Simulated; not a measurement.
**Geometry relaxation, with input and output: W**

- system: W (P3m1, 13 atoms in the cell)
- method: DFT PBE, scalar-relativistic, plane waves, PAW

The structure was built on a prototype by a generator; it need not be a known phase. The run did not end well. It belongs to a series of runs on one base structure; here: stacking ABACABACBACBC. Figures and captions count atoms from 1; the log counts them from 0 in places.

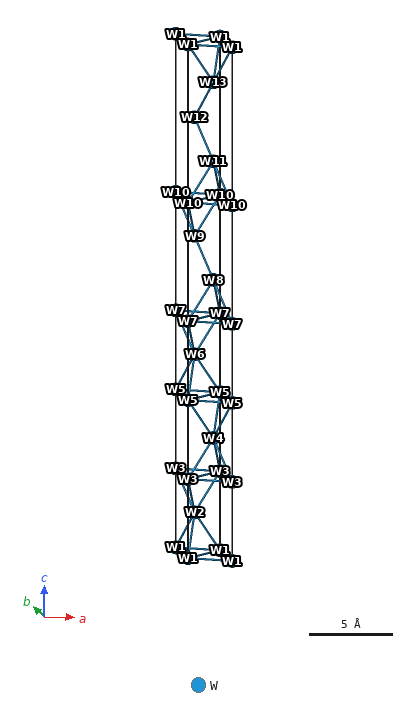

*The input geometry (ball-and-stick view of the cell of the calculation, seen slightly off an axis; atoms are numbered from 1 in the order of the input).*

Near neighbours in the crystal (not all of them lie inside the picture): W has 12 W at 2.78 to 2.95 Å.

**The input**
```yaml
crystal:
  lattice:
    - [2.7765756484, 0.0, 0.0]
    - [-1.3882878242, 2.4045850471, 0.0]
    - [0.0, 0.0, 32.1822310062]
  atoms:
    - { symbol: W, position: [0.0, 0.0, 0.0] }
    - { symbol: W, position: [0.3333333333, 0.6666666667, 0.0769230769] }
    - { symbol: W, position: [0.0, 0.0, 0.1538461538] }
    - { symbol: W, position: [0.6666666667, 0.3333333333, 0.2307692308] }
    - { symbol: W, position: [0.0, 0.0, 0.3076923077] }
    - { symbol: W, position: [0.3333333333, 0.6666666667, 0.3846153846] }
    - { symbol: W, position: [0.0, 0.0, 0.4615384615] }
    - { symbol: W, position: [0.6666666667, 0.3333333333, 0.5384615385] }
    - { symbol: W, position: [0.3333333333, 0.6666666667, 0.6153846154] }
    - { symbol: W, position: [0.0, 0.0, 0.6923076923] }
    - { symbol: W, position: [0.6666666667, 0.3333333333, 0.7692307692] }
    - { symbol: W, position: [0.3333333333, 0.6666666667, 0.8461538462] }
    - { symbol: W, position: [0.6666666667, 0.3333333333, 0.9230769231] }
basis:
  ecutwfc: 420
kpoints:
  mp_grid: { grid: [18, 18, 2] }
hamiltonian:
  xc: pbe
scf:
  occupations: { method: gaussian, width: 0.1 }
output:
  forces: true
  stress: true
  eigenvalues: true
  populations: true
relax:
  adjacent_minimum: "off"
  f_tol: 0.01
  max_steps: 45
  cell: { stress_tol: 0.05 }
```

Machine: 1 thread of AMD EPYC (Zen 3), 189 GiB of memory available, shared host.

Launched with:
```bash
dft run input.yaml --threads 1 --pin off --max-ram 2560MiB --backend cpu --events-out ev --progress --plain --runs-dir out
```

**Log**
```
Engine: dft, x86_64-unknown-linux-gnu
Pseudopotentials: kind: paw
Pseudopotential: W, paw, valence charge 14, recommended cutoff 420 eV (normal), W.paw
Functional definition: PBE
  parameter kappa = 0.804
  parameter beta = 0.06672455060314922
  exchange = pbe_x(kappa = kappa, mu = beta*pi^2/3)
  correlation = pbe_c(beta = beta)
Crystal: 13 atoms, lattice volume = 214.865 Å³
Basis set: ecut = 420 eV, 4235 PW (Γ), exchange–correlation on 40×40×432 points (8 copies of the dense FFT grid, shifted against one another)
Bands: 110, of which v1, the nominal top of the filled ones, is band 91 counted from 1 (90 counted from 0)
Symmetry: 6 space group operations
Space group: P3m1 (ITA 156), of the structure as read, at distance tolerance 6.0e-5 Å
k-points: 74 of 648 (time reversal used)
Non-local potential: W, projectors of the file, l = 0: 3, l = 1: 2, l = 2: 2, l = 3: 1
PAW form: soft (Blöchl's): semilocal exchange-correlation on the pseudo side does not see the compensation charge
PAW one-centre angular grid: W, 590 points (default); XC on 64 Gauss nodes
Initial density: superposition of atomic densities (neutral atoms: chi_scale 0, normalization atom), corrected by the library's trained network
Initial wavefunctions: pseudopotential atomic-orbital guess
Functional: x = pbe(κ = 0.804, μ = 0.2195149727645171), c = pbe(β = 0.06672455060314922)
SCF iter   1: F=—  HF=-134996.543060 eV  |F-HF|=—  |Δ(HF+E_count)|=         —  Δρ=5.56e-3  dr2=8.76e-2  ethr=1.77e-3  ⟨swp⟩=4.2  Hψ=29669  notcnv=0  defer=27
preconditioner: auto → Kerker (q_TF=auto, 2.654 Å⁻¹)  [metal: Δε(μ)=0.003 eV  Ē_g=4.644 eV  σ=0.100 eV  W_gap=0.02  n_scr=56 (ndim 8)  ℏωp=22.4 eV  f_vac=0.000  D(μ)=10.87/eV (n_scr^D=120)]
SCF iter   2: F=—  HF=-134996.532502 eV  |F-HF|=—  |Δ(HF+E_count)|=   1.06e-2  Δρ=3.35e-3  dr2=3.04e-2  ethr=4.81e-5  ⟨swp⟩=1.0  Hψ=9398  notcnv=0  defer=30
SCF iter   3: F=—  HF=-134996.527051 eV  |F-HF|=—  |Δ(HF+E_count)|=   5.45e-3  Δρ=4.37e-4  dr2=4.48e-4  ethr=1.67e-5  ⟨swp⟩=2.1  Hψ=9793  notcnv=0  defer=30
SCF iter   4: F=—  HF=-134996.526989 eV  |F-HF|=—  |Δ(HF+E_count)|=   6.26e-5  Δρ=7.92e-5  dr2=1.58e-5  ethr=2.46e-7  ⟨swp⟩=2.4  Hψ=11693  notcnv=0  defer=30
SCF iter   5: F=—  HF=-134996.527399 eV  |F-HF|=—  |Δ(HF+E_count)|=   4.10e-4  Δρ=1.48e-5  dr2=8.03e-7  ethr=8.70e-9  ⟨swp⟩=2.0  Hψ=10258  notcnv=0  defer=30
```

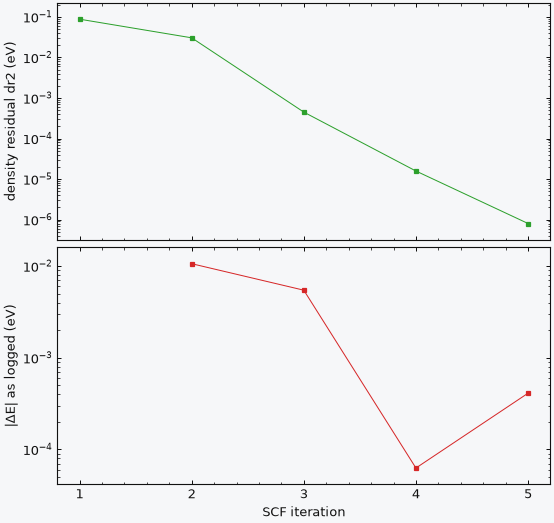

*Convergence of the self-consistent field: density residual dr2 and size of the energy change against the SCF iteration.*

The run ended after 5 iterations.

```
Error: SIGTERM received: cancelled by the caller after 5 completed SCF iterations
```

**Outcome**

| quantity | value |
| --- | --- |
| outcome | stopped at the time limit |
| space group (tolerance 0.01 Å) | P3m1 (156) |
| wall time | 1.9 min |
| peak memory | 1.3 GiB |

**What went wrong**

The run was cut off by its time limit, so the output is incomplete.
